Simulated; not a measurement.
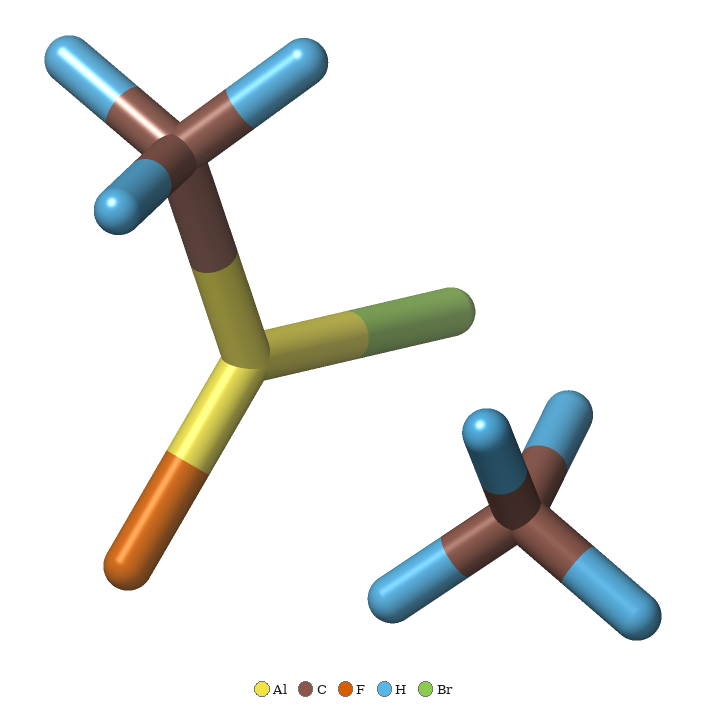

The picture shows a molecular structure as a stick model.

The geometry was computed by an optimisation with PBE0-D4/def2-TZVP.

Describe the molecule.

It has 12 atoms: 2 carbon, 7 hydrogen, 1 aluminium, 1 bromine and 1 fluorine (C2H7AlBrF). Judged by distances it falls into 2 fragments: CH3AlBrF, CH4. The point group is C1. Coordination: 1 Al trigonal planar; 2 C tetrahedral.

Timing: the PBE0-D4/def2-TZVP run behind this (12 atoms in its input) needed 84 s (wall time) on 8 threads of Arm Neoverse V1. The host was shared, so the time is rough. The program was a development build.
